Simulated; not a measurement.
A series of calculations on CH₅FOSi₂

### Relaxation

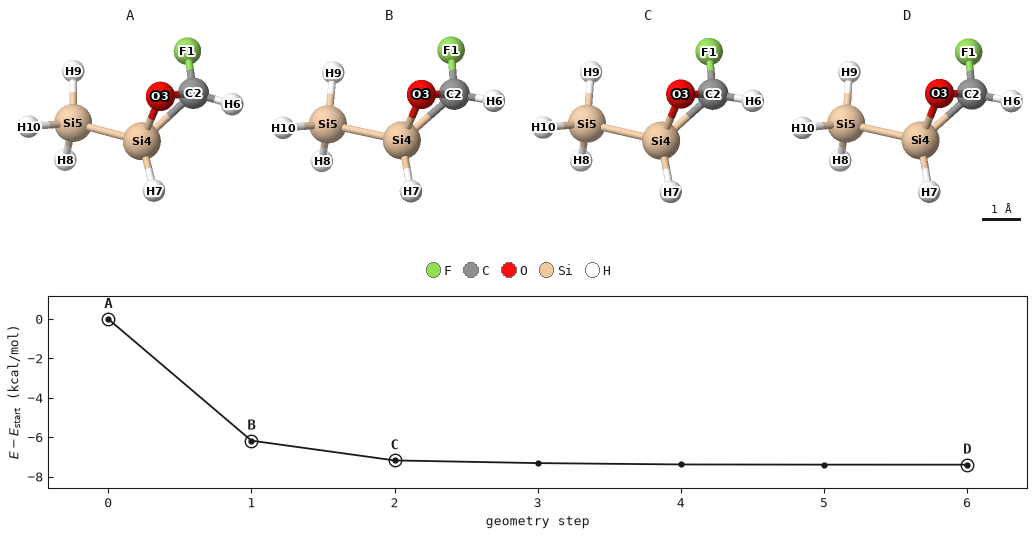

Frames of a relaxation of CH₅FOSi₂, marked on the history of the run. Style: ball-and-stick. Shown at a tilt.

The run was meant to prepare an end point of a later path (hydrogen shift) calculation, from a guessed geometry; whether the relaxed structure still is that end point isn't judged here.

These are results of UKS B3LYP/def2-SVP, not measurements.

Input file:
```yaml
crystal:
  periodic: [false, false, false]
  atoms:
    - { symbol: F, position_ang: [-1.9463, -0.7134, 1.0557] }
    - { symbol: C, position_ang: [-1.5286, 0.6017, 0.7805] }
    - { symbol: O, position_ang: [-0.3527, 0.9971, 1.4137] }
    - { symbol: Si, position_ang: [0.0701, 0.84, -0.1923] }
    - { symbol: Si, position_ang: [1.229, -1.0017, -0.6698] }
    - { symbol: H, position_ang: [-2.3403, 1.3239, 0.7039] }
    - { symbol: H, position_ang: [0.303, 2.1668, -0.7834] }
    - { symbol: H, position_ang: [1.3227, -1.2013, -2.1302] }
    - { symbol: H, position_ang: [0.6889, -2.2246, -0.0063] }
    - { symbol: H, position_ang: [2.6373, -0.8397, -0.169] }
magnetization:
  spin_polarized: true
basis:
  gaussian: { orbitals: def2-SVP }
hamiltonian:
  xc: b3lyp
relax:
  f_tol: 0.02
  max_steps: 50
output:
  orbitals: {}
```

Command:
```bash
dft run input.yaml --threads 2 --pin off --max-ram 3072MiB --backend cpu --events-out ev --progress --plain --runs-dir out
```

Describe the path.

Answer. The atom that moves furthest after the best rigid fit is H6 (0.13 Å). By element the largest moves are H 0.13 Å, F 0.12 Å, Si 0.11 Å, O 0.10 Å, C 0.05 Å. Among the contacts that change: Si4–Si5 2.228 → 2.342 Å, O3–Si4 1.668 → 1.734 Å, F1–C2 1.407 → 1.365 Å, C2–Si4 1.887 → 1.854 Å. Bond angles that change, for instance: Si5–Si4–H7 125.2° → 118.9°, Si4–C2–H6 120.8° → 126.5°, F1–C2–H6 114.3° → 109.3°. The energy falls by 7.39 kcal/mol in 6 geometry steps. The largest force component goes from 2.3 to 0.014 eV/Å. The run took 67 s on 2 threads of AMD EPYC 7571 (shared host), peak memory 0.32 GiB. From step 0 to 1: H6 moves most (0.14 Å), energy −6.17 kcal/mol. From step 1 to 2: F1 moves most (0.05 Å), energy −1.00 kcal/mol. From step 2 to 6: F and Si atoms move most (0.02 Å), energy −0.22 kcal/mol.

### Relaxation

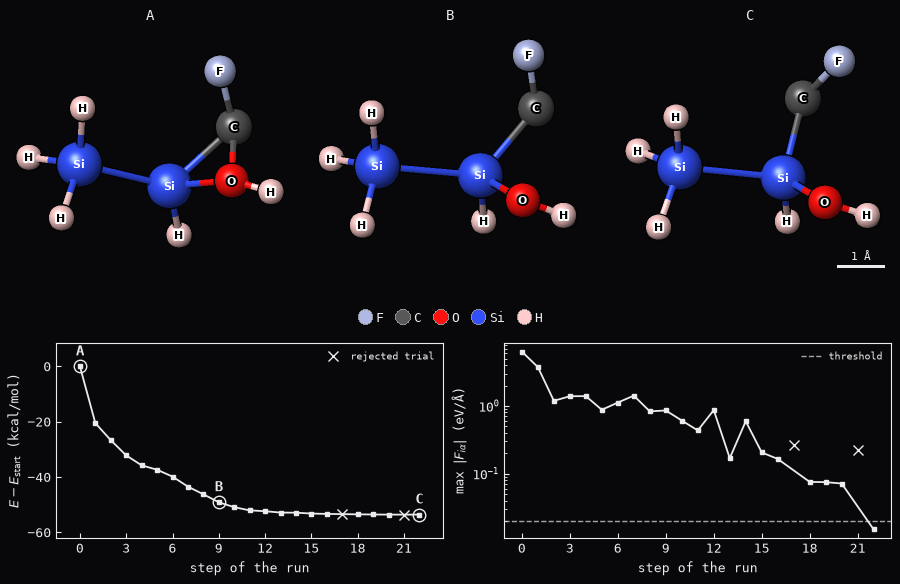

Frames of a relaxation of CH$_{5}$FOSi$_{2}$, marked on the history of the run. Style: ball-and-stick. Shown at a tilt.

The run was meant to prepare an end point of a later path (hydrogen shift) calculation, from a guessed geometry; whether the relaxed structure still is that end point isn't judged here.

Level of theory: UKS B3LYP/def2-SVP. (collinear spin; force threshold 0.02 eV/Å; at most 50 steps)

Question: What happens along the run?

Answer: The largest move after the best rigid fit is that of the C atom, 1.11 Å. Largest moves by element: C 1.11 Å, O 0.82 Å, F 0.78 Å, H 0.52 Å, Si 0.48 Å. Near-neighbour distances that change, for instance: C–O 1.393 → 3.086 Å, Si–Si 2.228 → 2.362 Å, C–F 1.407 → 1.315 Å, H–Si 1.471 → 1.496 Å. Bonds break, among them: C–O (1.39 → 3.09 Å). Bond angles that change, for instance: C–Si–O 45.6° → 118.5°, Si–O–H 160.7° → 118.0°, Si–Si–H 125.2° → 111.3°. After 20 accepted moves (22 points after the start) the energy has fallen by 53.6 kcal/mol. The largest force component goes from 6.3 to 0.015 eV/Å. The line search rejected the trial steps at points 17, 21 of the run, counted from 0. From step 0 to 9: the O atom moves most (0.77 Å), energy −49.1 kcal/mol. From step 9 to 22: the C atom moves most (0.75 Å), energy −4.47 kcal/mol.

| step | E − E(0), kcal/mol | largest force component, eV/Å | note |
| --- | --- | --- | --- |
| 0 | 0.00 | 6.3189 |  |
| 1 | -20.50 | 3.7400 |  |
| 2 | -26.66 | 1.1880 |  |
| 3 | -32.15 | 1.3900 |  |
| 4 | -35.73 | 1.3930 |  |
| 5 | -37.33 | 0.8764 |  |
| 6 | -39.81 | 1.1202 |  |
| 7 | -43.43 | 1.4173 |  |
| 8 | -46.20 | 0.8307 |  |
| 9 | -49.08 | 0.8564 |  |
| 10 | -50.87 | 0.6086 |  |
| 11 | -52.01 | 0.4348 |  |
| 12 | -52.32 | 0.8661 |  |
| 13 | -52.82 | 0.1694 |  |
| 14 | -52.86 | 0.5933 |  |
| 15 | -53.16 | 0.2059 |  |
| 16 | -53.31 | 0.1650 |  |
| 17 | -53.25 | 0.2611 | rejected |
| 18 | -53.45 | 0.0757 |  |
| 19 | -53.51 | 0.0750 |  |
| 20 | -53.55 | 0.0716 |  |
| 21 | -53.53 | 0.2224 | rejected |
| 22 | -53.55 | 0.0150 |  |

### Path

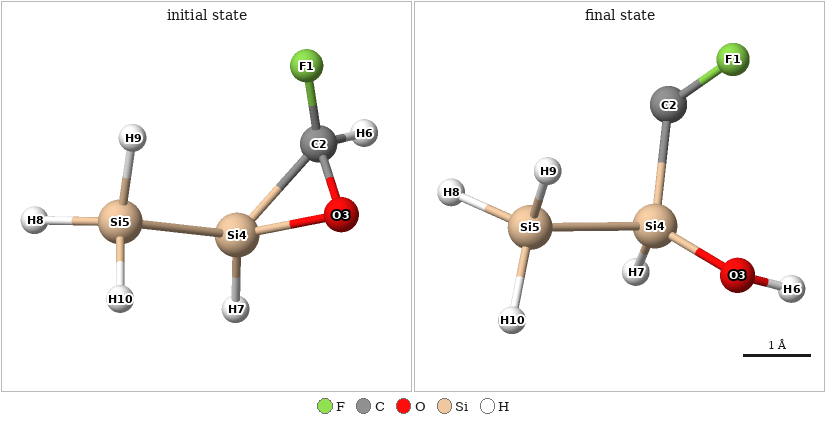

The two relaxed end points of a path for CH5FOSi2. Style: ball-and-stick. Shown at a tilt.

Method: UKS B3LYP/def2-SVP.

Settings: 5 movable images; climbing image; force threshold 0.05 eV/Å; iteration limit 18.

Start:
```xyz
10

F    -2.0281   -0.6242    1.0624
C    -1.5632    0.6226    0.7588
O    -0.4194    0.9825    1.4817
Si    0.0155    0.8314   -0.1900
Si    1.3301   -1.0411   -0.6901
H    -2.3930    1.3449    0.8173
H     0.3359    2.1313   -0.8414
H     1.3687   -1.2297   -2.1700
H     0.7152   -2.2275   -0.0355
H     2.7214   -0.8414   -0.1905
```

End:
```xyz
10

F    -2.7956   -0.5608    0.3681
C    -1.9952   -0.1059   -0.5707
O    -0.1442    1.0708    1.5995
Si   -0.3432    0.6790   -0.0187
Si    1.2900   -0.9503   -0.5253
H    -0.6381    1.8238    1.9475
H    -0.2077    1.8782   -0.9032
H     1.2640   -1.2574   -1.9845
H     1.0133   -2.1970    0.2454
H     2.6398   -0.4318   -0.1552
```

**Predict the minimum-energy path and its barrier.**

Forward barrier 264.0 kJ/mol, backward barrier 80.8 kJ/mol, with image 3 at the top; the reaction energy is +183.2 kJ/mol. Breaking: C2–H6 (1.10 → 1.36 at the top → 3.45 Å), C2–O3 (1.40 → 2.05 at the top → 3.09 Å). Forming: O3–H6 (2.11 → 1.20 at the top → 0.97 Å). The band converged in 14 iterations. The largest component of the band force went from 6.8 to 0.028 eV/Å. The climbing image converged on the top of the path. Its vibrational analysis gives one imaginary mode (1446i cm⁻¹), as a transition state must have.

Energies of the converged images:

```tsv
image	path (Å)	E (kJ/mol)
0	0.00	0.0
1	0.57	16.3
2	1.13	147.1
3	1.70	264.0
4	2.40	211.9
5	3.10	188.6
6	3.80	183.2
```

The geometry at the top of the path:

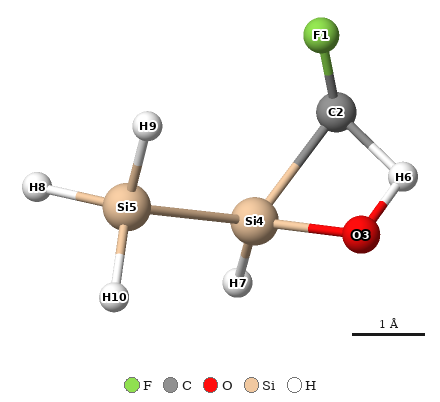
